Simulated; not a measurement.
# CH5FO2SSi: what the fields show

Input file:

```
crystal:
  periodic: [false, false, false]
  atoms:
    - {symbol: C, position_ang: [-0.956362, -0.173530, 1.744709]}
    - {symbol: S, position_ang: [0.774513, -0.379553, 1.220227]}
    - {symbol: Si, position_ang: [0.572045, 0.111759, -0.807563]}
    - {symbol: O, position_ang: [2.028376, 0.183386, -1.525361]}
    - {symbol: O, position_ang: [-0.354255, -0.985529, -1.562056]}
    - {symbol: F, position_ang: [-0.139533, 1.537318, -0.939738]}
    - {symbol: H, position_ang: [-0.980950, -0.383238, 2.813144]}
    - {symbol: H, position_ang: [-1.601186, -0.880718, 1.225689]}
    - {symbol: H, position_ang: [-1.295968, 0.846246, 1.571767]}
    - {symbol: H, position_ang: [2.631629, 0.875978, -1.251260]}
    - {symbol: H, position_ang: [-0.612908, -0.809119, -2.468758]}
basis:
  gaussian: {orbitals: def2-TZVPP}
hamiltonian: {xc: pbe0, dispersion: d4}
output: {orbitals: {seedname: orbitals}}
```

Launched as:

```sh
dft run in.yaml --threads 4 --pin off --events-out ev --progress --plain --max-ram 10444MiB
```

Geometry: PBE0-D4/def2-TZVP.

The calculation used RKS PBE0-D4/def2-TZVPP.

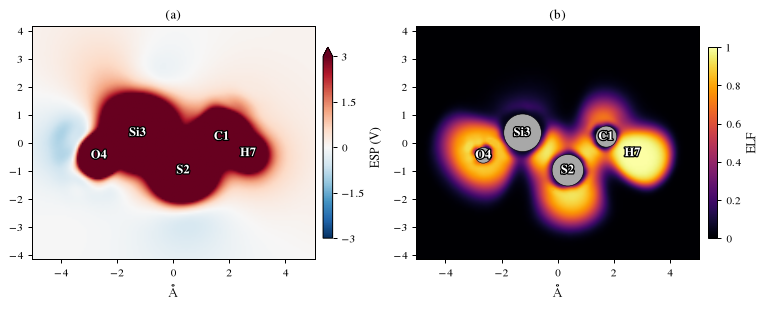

Figure 1. (a) electrostatic potential; (b) ELF on the plane of atoms C1, S2 and Si3. Grey discs cover the atomic cores in the ELF map.

Read the bonding off the picture.

Atoms in the plane: C, S, Si, O and H.
Si–O (1.63 Å): the ELF peaks at about 0.85 between the atoms; a polar covalent bond.
C–S (1.82 Å): the ELF peaks at about 0.90 between the atoms, as expected for localised, covalent bonding.
Si–S (2.10 Å): the ELF peaks at about 0.95 between the atoms, as expected for a covalent bond.
C–H (1.09 Å): the ELF climbs to about 1 towards the hydrogen, as it does in any bond to H; a covalent bond by its length.
The ELF also peaks beside S2 and O4, away from the bonds: lone-pair regions.
In this plane, outside the dense part of the molecule, the potential is most negative (−1.0 V) near O4.

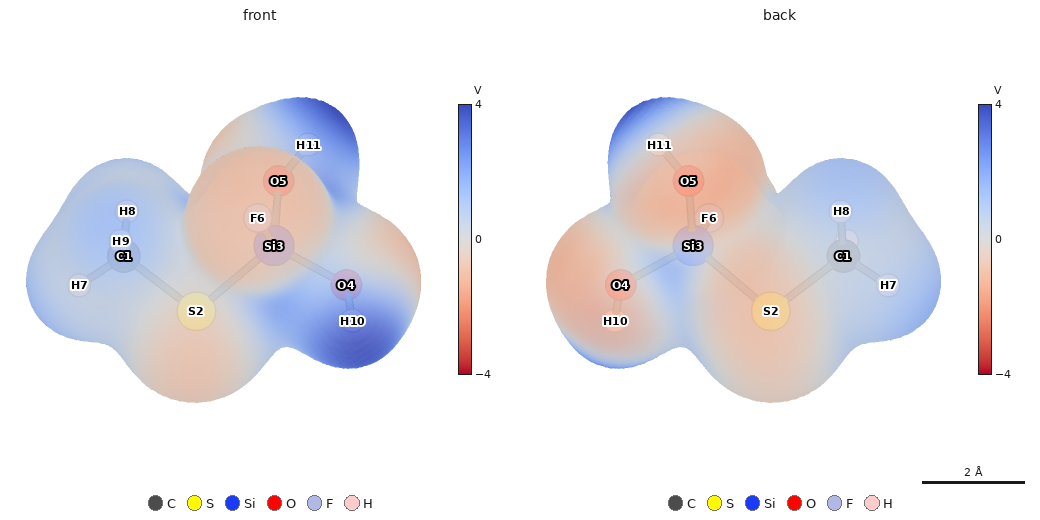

Figure 2. The molecular electrostatic potential painted on the density surface at 0.004 e/bohr³, seen from the front and from behind; the colour scale runs from red (negative) to blue (positive).

Which sites attract a positive test charge, and which a negative one?

A positive charge is drawn to the negative regions and a negative charge to the positive ones. The most negative region (about −1.3 V) lies over O4 and O5, the most positive (about +3.8 V) over H10 and H11.

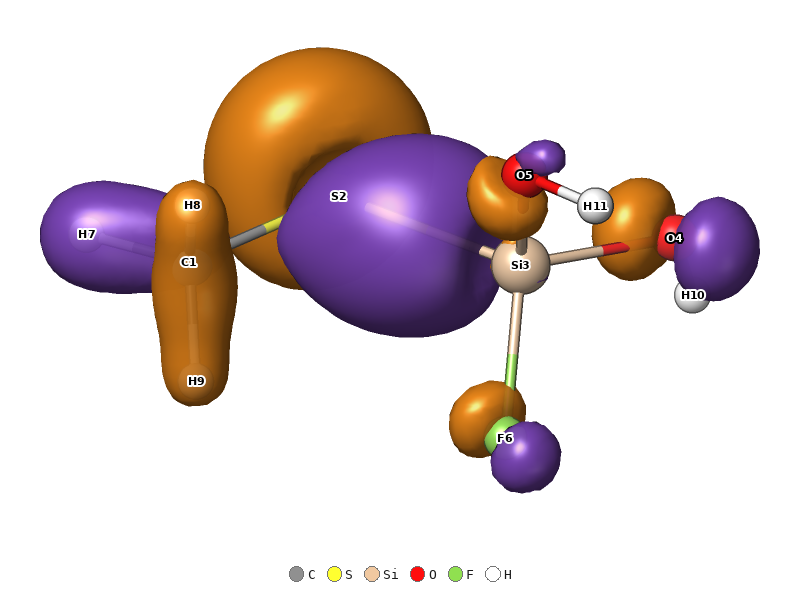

Figure 3. The HOMO−1 at ±0.15 Å⁻³ᐟ² (orange and purple are the two phases), seen from one side.

What is the character of this orbital?

It lies mainly on S2 (about 60 %), Si3 (about 10 %), C1 (about 10 %) and O4 (about 5 %). Its energy is −8.88 eV.

The PBE0-D4/def2-TZVPP single point behind this (11 atoms in its input) took 3.8 s of wall time on 4 threads of Arm Neoverse V2. The host was shared, so the time is rough. The program was a development build.
